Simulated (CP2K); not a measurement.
# Core excitations of cyanamide, part 2 of 2

Wanted: line positions and strengths at the C K and N K edges of cyanamide.

CP2K 2026.2; core excitations of cyanamide by linear-response TDDFT with core-valence separation.

So far. Step 2 (Relaxing the start structure): The optimisation converged. Bond lengths (Å): N1–C2 1.349, C2–N3 1.171, N–H 1.017. Step 4 (GW2X correction, C K edge): Against PBEh(45%) in aug-cc-pVTZ, the leading line moves by +5.35 eV, to 288.19 eV.

## Step 6: GW2X correction, N K edge

Level of this step: core excitations by linear-response TDDFT with core-valence separation, all-electron GAPW, PBEh(45%), GW2X correction of the core level (CP2K).

Changed: GW2X switched on. The orbitals of the earlier run with this functional and basis are copied in, so most of the SCF is skipped.

Contents of run.inp:

```
&GLOBAL
  PROJECT mol
  RUN_TYPE ENERGY
  PRINT_LEVEL LOW
  PREFERRED_DIAG_LIBRARY SCALAPACK
&END GLOBAL
&FORCE_EVAL
  &DFT
    BASIS_SET_FILE_NAME EMSL_BASIS_SETS
    POTENTIAL_FILE_NAME POTENTIAL
    AUTO_BASIS RI_XAS MEDIUM
    CHARGE 0
    &MGRID
      CUTOFF 300
      REL_CUTOFF 50
      NGRIDS 5
    &END MGRID
    &QS
      METHOD GAPW
    &END QS
    &POISSON
      PERIODIC NONE
      PSOLVER WAVELET
    &END POISSON
    &SCF
      SCF_GUESS RESTART
      EPS_SCF 1.0E-07
      MAX_SCF 60
    &END SCF
    &XC
      &XC_FUNCTIONAL
        &HYB_GGA_XC_PBEH
          _BETA 0.45
        &END HYB_GGA_XC_PBEH
      &END XC_FUNCTIONAL
      &HF
        FRACTION 0.45
        &MEMORY
          MAX_MEMORY 3000
        &END MEMORY
      &END HF
    &END XC
    &XAS_TDP
      &DONOR_STATES
        DEFINE_EXCITED BY_INDEX
        ATOM_LIST 1 3
        STATE_TYPES 1s 1s
        N_SEARCH 3
        LOCALIZE
      &END DONOR_STATES
      TAMM_DANCOFF T
      N_EXCITED 30
      GRID N 150 200
      &KERNEL
        RI_REGION 3
        &XC_FUNCTIONAL
          &HYB_GGA_XC_PBEH
            _BETA 0.45
          &END HYB_GGA_XC_PBEH
        &END XC_FUNCTIONAL
        &EXACT_EXCHANGE
          FRACTION 0.45
        &END EXACT_EXCHANGE
      &END KERNEL
      &GW2X
      &END GW2X
    &END XAS_TDP
    &LOCALIZE
    &END LOCALIZE
  &END DFT
  &SUBSYS
    &CELL
      ABC 12 12 12
      PERIODIC NONE
    &END CELL
    &TOPOLOGY
      &CENTER_COORDINATES
      &END CENTER_COORDINATES
    &END TOPOLOGY
    &COORD
      N    -0.583901    0.017523    0.187460
      C     0.757167   -0.033360    0.055258
      N     1.926329   -0.073152    0.005468
      H    -1.014959    0.892376   -0.102136
      H    -1.084637   -0.803387   -0.146049
    &END COORD
    &KIND N
      BASIS_SET aug-cc-pVTZ
      POTENTIAL ALL
    &END KIND
    &KIND C
      BASIS_SET aug-cc-pVTZ
      POTENTIAL ALL
    &END KIND
    &KIND H
      BASIS_SET aug-cc-pVTZ
      POTENTIAL ALL
    &END KIND
  &END SUBSYS
&END FORCE_EVAL
```

Run with:

```bash
$ OMP_NUM_THREADS=2 cp2k.psmp -i run.inp -o run.out
```

Numbers of over 12 decimals in the logs are rounded to 6 here.

Output:

```text
 [... SCF ...]
 Total energy:                                              -148.670735
 [...]
  # Start of calculations for donor state of type 1s for atom   1 of kind N
    The following localized MO(s) have been associated with the donor state(s)
    based on the overlap with the components of a minimal STO basis:
                                             Spin   MO index     overlap(sum)
                                                1          1          1.00278
[...]
4                        0.000454
      Final GW2X shift for this donor MO (eV):   3.709194
    Calculations done:
    First singlet XAS excitation energy (eV):                398.626734
    Ionization potentials for XPS (GW2X):                    403.812481
  !===========================================================================!
  !     End of TDDFPT driven X-rays absorption spectroscopy calculations      !
  !===========================================================================!
 ENERGY| Total FORCE_EVAL ( QS ) energy [hartree]           -147.958710
```

The job ended after 24 s (2 threads of Arm Neoverse V2, shared host; peak memory 2.1 GiB; 40 s of CPU time).

The closing ENERGY line (-147.959 Ha) differs from the SCF total energy (-148.671 Ha); it is printed after the GW2X step and isn't used here.

Against PBEh(45%) in aug-cc-pVTZ, the leading lines move by +4.29 eV (N1, to 403.43) and +3.71 eV (N3, to 398.63).

| atom | GW2X shift (eV) | core ionisation energy (eV) | leading line (eV) | term value (eV) |
| --- | --- | --- | --- | --- |
| N1 | 4.28 | 406.36 | 403.43 | 2.93 |
| N3 | 3.71 | 403.81 | 398.63 | 5.18 |

## Step 7: Another functional, C K edge

Changed: functional from PBEh(45%) to BHandHLYP.

Contents of run.inp:

```
&GLOBAL
  PROJECT mol
  RUN_TYPE ENERGY
  PRINT_LEVEL LOW
  PREFERRED_DIAG_LIBRARY SCALAPACK
&END GLOBAL
&FORCE_EVAL
  &DFT
    BASIS_SET_FILE_NAME EMSL_BASIS_SETS
    POTENTIAL_FILE_NAME POTENTIAL
    AUTO_BASIS RI_XAS MEDIUM
    CHARGE 0
    &MGRID
      CUTOFF 300
      REL_CUTOFF 50
      NGRIDS 5
    &END MGRID
    &QS
      METHOD GAPW
    &END QS
    &POISSON
      PERIODIC NONE
      PSOLVER WAVELET
    &END POISSON
    &SCF
      SCF_GUESS ATOMIC
      EPS_SCF 1.0E-07
      MAX_SCF 60
    &END SCF
    &XC
      &XC_FUNCTIONAL
        &HYB_GGA_XC_BHANDHLYP
        &END HYB_GGA_XC_BHANDHLYP
      &END XC_FUNCTIONAL
      &HF
        FRACTION 0.5
        &MEMORY
          MAX_MEMORY 3000
        &END MEMORY
      &END HF
    &END XC
    &XAS_TDP
      &DONOR_STATES
        DEFINE_EXCITED BY_INDEX
        ATOM_LIST 2
        STATE_TYPES 1s
        N_SEARCH 3
        LOCALIZE
      &END DONOR_STATES
      TAMM_DANCOFF T
      N_EXCITED 30
      GRID C 150 200
      &KERNEL
        RI_REGION 3
        &XC_FUNCTIONAL
          &HYB_GGA_XC_BHANDHLYP
          &END HYB_GGA_XC_BHANDHLYP
        &END XC_FUNCTIONAL
        &EXACT_EXCHANGE
          FRACTION 0.5
        &END EXACT_EXCHANGE
      &END KERNEL
    &END XAS_TDP
    &LOCALIZE
    &END LOCALIZE
  &END DFT
  &SUBSYS
    &CELL
      ABC 12 12 12
      PERIODIC NONE
    &END CELL
    &TOPOLOGY
      &CENTER_COORDINATES
      &END CENTER_COORDINATES
    &END TOPOLOGY
    &COORD
      N    -0.583901    0.017523    0.187460
      C     0.757167   -0.033360    0.055258
      N     1.926329   -0.073152    0.005468
      H    -1.014959    0.892376   -0.102136
      H    -1.084637   -0.803387   -0.146049
    &END COORD
    &KIND N
      BASIS_SET aug-cc-pVTZ
      POTENTIAL ALL
    &END KIND
    &KIND C
      BASIS_SET aug-cc-pVTZ
      POTENTIAL ALL
    &END KIND
    &KIND H
      BASIS_SET aug-cc-pVTZ
      POTENTIAL ALL
    &END KIND
  &END SUBSYS
&END FORCE_EVAL
```

Output:

```text
 [... SCF ...]
 Total energy:                                              -148.753580
 [...]
  # Start of calculations for donor state of type 1s for atom   2 of kind C
    The following localized MO(s) have been associated with the donor state(s)
    based on the overlap with the components of a minimal STO basis:
                                             Spin   MO index     overlap(sum)
                                                1          3          1.01018
    The next best overlap for spin 1 is 0.00000 for MO with index    1
    Mulliken population analysis retricted to the associated MO(s) yields:
                                                  Spin  MO index     charge
                                                     1         3      1.012
    Calculations done:
    First singlet XAS excitation energy (eV):                284.795972
  !===========================================================================!
  !     End of TDDFPT driven X-rays absorption spectroscopy calculations      !
  !===========================================================================!
 ENERGY| Total FORCE_EVAL ( QS ) energy [hartree]           -148.753580
```

Elapsed: 54 s, on 2 threads; peak memory 1.9 GiB; 93 s of CPU time.

Against PBEh(45%) in aug-cc-pVTZ, the leading line moves by +1.96 eV, to 284.80 eV; the strength of C2's goes from 0.0577 to 0.0618. The next line of C2 over the strength cut lies 0.73 eV higher, against 0.81.

## Step 8: Another functional, N K edge

Changed: functional from PBEh(45%) to PBE.

Contents of run.inp:

```
&GLOBAL
  PROJECT mol
  RUN_TYPE ENERGY
  PRINT_LEVEL LOW
  PREFERRED_DIAG_LIBRARY SCALAPACK
&END GLOBAL
&FORCE_EVAL
  &DFT
    BASIS_SET_FILE_NAME EMSL_BASIS_SETS
    POTENTIAL_FILE_NAME POTENTIAL
    AUTO_BASIS RI_XAS MEDIUM
    CHARGE 0
    &MGRID
      CUTOFF 300
      REL_CUTOFF 50
      NGRIDS 5
    &END MGRID
    &QS
      METHOD GAPW
    &END QS
    &POISSON
      PERIODIC NONE
      PSOLVER WAVELET
    &END POISSON
    &SCF
      SCF_GUESS ATOMIC
      EPS_SCF 1.0E-07
      MAX_SCF 60
    &END SCF
    &XC
      &XC_FUNCTIONAL
        &PBE
        &END PBE
      &END XC_FUNCTIONAL
    &END XC
    &XAS_TDP
      &DONOR_STATES
        DEFINE_EXCITED BY_INDEX
        ATOM_LIST 1 3
        STATE_TYPES 1s 1s
        N_SEARCH 3
        LOCALIZE
      &END DONOR_STATES
      TAMM_DANCOFF T
      N_EXCITED 30
      GRID N 150 200
      &KERNEL
        RI_REGION 3
        &XC_FUNCTIONAL
          &PBE
          &END PBE
        &END XC_FUNCTIONAL
      &END KERNEL
    &END XAS_TDP
    &LOCALIZE
    &END LOCALIZE
  &END DFT
  &SUBSYS
    &CELL
      ABC 12 12 12
      PERIODIC NONE
    &END CELL
    &TOPOLOGY
      &CENTER_COORDINATES
      &END CENTER_COORDINATES
    &END TOPOLOGY
    &COORD
      N    -0.583901    0.017523    0.187460
      C     0.757167   -0.033360    0.055258
      N     1.926329   -0.073152    0.005468
      H    -1.014959    0.892376   -0.102136
      H    -1.084637   -0.803387   -0.146049
    &END COORD
    &KIND N
      BASIS_SET aug-cc-pVTZ
      POTENTIAL ALL
    &END KIND
    &KIND C
      BASIS_SET aug-cc-pVTZ
      POTENTIAL ALL
    &END KIND
    &KIND H
      BASIS_SET aug-cc-pVTZ
      POTENTIAL ALL
    &END KIND
  &END SUBSYS
&END FORCE_EVAL
```

Output:

```text
 [... SCF ...]
 Total energy:                                              -148.671530
 [...]
  # Start of calculations for donor state of type 1s for atom   1 of kind N
    The following localized MO(s) have been associated with the donor state(s)
    based on the overlap with the components of a minimal STO basis:
                                             Spin   MO index     overlap(sum)
                                                1          1          1.00539
[...]
Mulliken population analysis retricted to the associated MO(s) yields:
                                                  Spin  MO index     charge
                                                     1         2      1.012
    Calculations done:
    First singlet XAS excitation energy (eV):                379.080634
  !===========================================================================!
  !     End of TDDFPT driven X-rays absorption spectroscopy calculations      !
  !===========================================================================!
 ENERGY| Total FORCE_EVAL ( QS ) energy [hartree]           -148.671530
```

Wall time 44 s (2 threads); peak memory 1.1 GiB; 71 s of CPU time.

Against PBEh(45%) in aug-cc-pVTZ, the leading lines move by -16.31 eV (N1, to 382.83) and -14.89 eV (N3, to 380.03); the strength of N1's goes from 0.0197 to 0.0041, so the two may not be the same state. The next line of N1 over the strength cut lies 0.34 eV higher, against 1.19.

## Step 9: GW2X on another functional, C K edge

Changed: functional from PBEh(45%) to BHandHLYP and GW2X switched on. The orbitals of the earlier run with this functional and basis are copied in, so most of the SCF is skipped.

Contents of run.inp:

```
&GLOBAL
  PROJECT mol
  RUN_TYPE ENERGY
  PRINT_LEVEL LOW
  PREFERRED_DIAG_LIBRARY SCALAPACK
&END GLOBAL
&FORCE_EVAL
  &DFT
    BASIS_SET_FILE_NAME EMSL_BASIS_SETS
    POTENTIAL_FILE_NAME POTENTIAL
    AUTO_BASIS RI_XAS MEDIUM
    CHARGE 0
    &MGRID
      CUTOFF 300
      REL_CUTOFF 50
      NGRIDS 5
    &END MGRID
    &QS
      METHOD GAPW
    &END QS
    &POISSON
      PERIODIC NONE
      PSOLVER WAVELET
    &END POISSON
    &SCF
      SCF_GUESS RESTART
      EPS_SCF 1.0E-07
      MAX_SCF 60
    &END SCF
    &XC
      &XC_FUNCTIONAL
        &HYB_GGA_XC_BHANDHLYP
        &END HYB_GGA_XC_BHANDHLYP
      &END XC_FUNCTIONAL
      &HF
        FRACTION 0.5
        &MEMORY
          MAX_MEMORY 3000
        &END MEMORY
      &END HF
    &END XC
    &XAS_TDP
      &DONOR_STATES
        DEFINE_EXCITED BY_INDEX
        ATOM_LIST 2
        STATE_TYPES 1s
        N_SEARCH 3
        LOCALIZE
      &END DONOR_STATES
      TAMM_DANCOFF T
      N_EXCITED 30
      GRID C 150 200
      &KERNEL
        RI_REGION 3
        &XC_FUNCTIONAL
          &HYB_GGA_XC_BHANDHLYP
          &END HYB_GGA_XC_BHANDHLYP
        &END XC_FUNCTIONAL
        &EXACT_EXCHANGE
          FRACTION 0.5
        &END EXACT_EXCHANGE
      &END KERNEL
      &GW2X
      &END GW2X
    &END XAS_TDP
    &LOCALIZE
    &END LOCALIZE
  &END DFT
  &SUBSYS
    &CELL
      ABC 12 12 12
      PERIODIC NONE
    &END CELL
    &TOPOLOGY
      &CENTER_COORDINATES
      &END CENTER_COORDINATES
    &END TOPOLOGY
    &COORD
      N    -0.583901    0.017523    0.187460
      C     0.757167   -0.033360    0.055258
      N     1.926329   -0.073152    0.005468
      H    -1.014959    0.892376   -0.102136
      H    -1.084637   -0.803387   -0.146049
    &END COORD
    &KIND N
      BASIS_SET aug-cc-pVTZ
      POTENTIAL ALL
    &END KIND
    &KIND C
      BASIS_SET aug-cc-pVTZ
      POTENTIAL ALL
    &END KIND
    &KIND H
      BASIS_SET aug-cc-pVTZ
      POTENTIAL ALL
    &END KIND
  &END SUBSYS
&END FORCE_EVAL
```

Output:

```text
 [... SCF ...]
 Total energy:                                              -148.753580
 [...]
  # Start of calculations for donor state of type 1s for atom   2 of kind C
    The following localized MO(s) have been associated with the donor state(s)
    based on the overlap with the components of a minimal STO basis:
                                             Spin   MO index     overlap(sum)
                                                1          3          1.01018
[...]
4                        0.000001
      Final GW2X shift for this donor MO (eV):   2.878599
    Calculations done:
    First singlet XAS excitation energy (eV):                287.674577
    Ionization potentials for XPS (GW2X):                    293.026452
  !===========================================================================!
  !     End of TDDFPT driven X-rays absorption spectroscopy calculations      !
  !===========================================================================!
 ENERGY| Total FORCE_EVAL ( QS ) energy [hartree]           -147.957437
```

Elapsed: 19 s, on 2 threads; peak memory 2 GiB; 32 s of CPU time.

The closing ENERGY line (-147.957 Ha) differs from the SCF total energy (-148.754 Ha); it is printed after the GW2X step and isn't used here.

Against PBEh(45%) in aug-cc-pVTZ, the leading line moves by +4.84 eV, to 287.68 eV. The next line of C2 over the strength cut lies 0.73 eV higher, against 0.81.

```
atom  GW2X shift (eV)  core ionisation energy (eV)  leading line (eV)  term value (eV)
  C2             2.88                       293.03             287.68             5.35
```

## Step 10: Another functional, C K edge

Changed: functional from PBEh(45%) to PBE0.

Contents of run.inp:

```
&GLOBAL
  PROJECT mol
  RUN_TYPE ENERGY
  PRINT_LEVEL LOW
  PREFERRED_DIAG_LIBRARY SCALAPACK
&END GLOBAL
&FORCE_EVAL
  &DFT
    BASIS_SET_FILE_NAME EMSL_BASIS_SETS
    POTENTIAL_FILE_NAME POTENTIAL
    AUTO_BASIS RI_XAS MEDIUM
    CHARGE 0
    &MGRID
      CUTOFF 300
      REL_CUTOFF 50
      NGRIDS 5
    &END MGRID
    &QS
      METHOD GAPW
    &END QS
    &POISSON
      PERIODIC NONE
      PSOLVER WAVELET
    &END POISSON
    &SCF
      SCF_GUESS ATOMIC
      EPS_SCF 1.0E-07
      MAX_SCF 60
    &END SCF
    &XC
      &XC_FUNCTIONAL
        &HYB_GGA_XC_PBEH
        &END HYB_GGA_XC_PBEH
      &END XC_FUNCTIONAL
      &HF
        FRACTION 0.25
        &MEMORY
          MAX_MEMORY 3000
        &END MEMORY
      &END HF
    &END XC
    &XAS_TDP
      &DONOR_STATES
        DEFINE_EXCITED BY_INDEX
        ATOM_LIST 2
        STATE_TYPES 1s
        N_SEARCH 3
        LOCALIZE
      &END DONOR_STATES
      TAMM_DANCOFF T
      N_EXCITED 30
      GRID C 150 200
      &KERNEL
        RI_REGION 3
        &XC_FUNCTIONAL
          &HYB_GGA_XC_PBEH
          &END HYB_GGA_XC_PBEH
        &END XC_FUNCTIONAL
        &EXACT_EXCHANGE
          FRACTION 0.25
        &END EXACT_EXCHANGE
      &END KERNEL
    &END XAS_TDP
    &LOCALIZE
    &END LOCALIZE
  &END DFT
  &SUBSYS
    &CELL
      ABC 12 12 12
      PERIODIC NONE
    &END CELL
    &TOPOLOGY
      &CENTER_COORDINATES
      &END CENTER_COORDINATES
    &END TOPOLOGY
    &COORD
      N    -0.583901    0.017523    0.187460
      C     0.757167   -0.033360    0.055258
      N     1.926329   -0.073152    0.005468
      H    -1.014959    0.892376   -0.102136
      H    -1.084637   -0.803387   -0.146049
    &END COORD
    &KIND N
      BASIS_SET aug-cc-pVTZ
      POTENTIAL ALL
    &END KIND
    &KIND C
      BASIS_SET aug-cc-pVTZ
      POTENTIAL ALL
    &END KIND
    &KIND H
      BASIS_SET aug-cc-pVTZ
      POTENTIAL ALL
    &END KIND
  &END SUBSYS
&END FORCE_EVAL
```

Output:

```text
 [... SCF ...]
 Total energy:                                              -148.669262
 [...]
  # Start of calculations for donor state of type 1s for atom   2 of kind C
    The following localized MO(s) have been associated with the donor state(s)
    based on the overlap with the components of a minimal STO basis:
                                             Spin   MO index     overlap(sum)
                                                1          3          1.01405
    The next best overlap for spin 1 is 0.00000 for MO with index    1
    Mulliken population analysis retricted to the associated MO(s) yields:
                                                  Spin  MO index     charge
                                                     1         3      1.016
    Calculations done:
    First singlet XAS excitation energy (eV):                277.527803
  !===========================================================================!
  !     End of TDDFPT driven X-rays absorption spectroscopy calculations      !
  !===========================================================================!
 ENERGY| Total FORCE_EVAL ( QS ) energy [hartree]           -148.669262
```

Run time: 53 s. Hardware: 2 threads; peak memory 1.9 GiB; 91 s of CPU time.

Against PBEh(45%) in aug-cc-pVTZ, the leading line moves by -5.31 eV, to 277.53 eV; the strength of C2's goes from 0.0577 to 0.0441. The next line of C2 over the strength cut lies 0.45 eV higher, against 0.81.

## Step 11: The C K edge level by level

| level | exact exchange (%) | C2 (eV) |
| --- | --- | --- |
| PBE0 | 25 | 277.53 |
| PBEh(45%) | 45 | 282.84 |
| BHandHLYP | 50 | 284.80 |
| PBEh(45%) + GW2X | 45 | 288.19 |
| BHandHLYP + GW2X | 50 | 287.68 |

Leading lines.

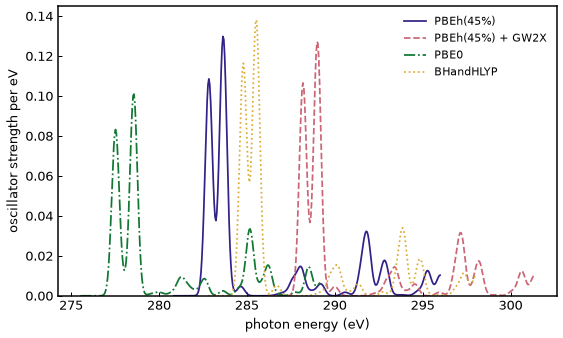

The spectrum at four of the levels.

## Step 12: The N K edge level by level

```csv
level,exact exchange (%),N1 (eV),N3 (eV)
PBE,0,382.83*,380.03
PBEh(45%),45,399.14*,394.92
PBEh(45%) + GW2X,45,403.43*,398.63
```

Leading lines; a star marks one with a weaker line over the strength cut below it.

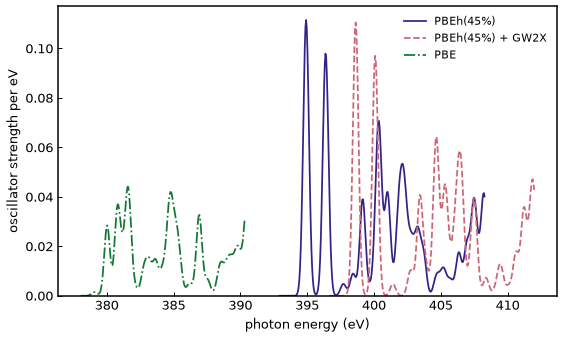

The spectrum at each level.

## Step 13: Results

```
C 1s ionisation energy, PBEh(45%) + GW2X  : C2 293.05 eV
N 1s ionisation energy, PBEh(45%) + GW2X  : N1 406.36 and N3 403.81 eV
C K edge, leading lines, PBEh(45%) + GW2X : C2 288.19 eV
N K edge, leading lines, PBEh(45%) + GW2X : N1 403.43 eV and N3 398.63 eV
```

**Reading.** With GW2X the ionisation energy of C2 follows the functional less (293.05 and 293.03 eV) than the term value does (4.86 and 5.35 eV). At the C K edge the leading line of C2 moves from 277.5 eV (PBE0) to 284.8 eV (BHandHLYP); with GW2X it lies at 288.2 eV (PBEh(45%)) and 287.7 eV (BHandHLYP). At PBEh(45%) + GW2X the leading lines run from N3 (bonded to C) to N1 (bonded to C and 2 H) over 4.80 eV. Lines are vertical, at one geometry, with no vibrational structure. GW2X ionisation energies and lines can be off by 1 to 2 eV either way, and a good line position may hide errors that cancel. These values hold no scalar relativity, about 0.1 eV for C 1s. Rydberg lines, and the discretised continuum above threshold, depend on the basis and the box.

[Banner, clock and machine lines of the logs are left out without a mark of their own.]

[Logs are printed without paths, hosts, clocks, repeated set-up lines and the standing remarks that a program may print on its own settings, such as how far it seeks lower states.]

[Hosts, paths, dates, database ids (printed as entryN), source tags and the programs' standing remarks are cut or masked in the printed files.]
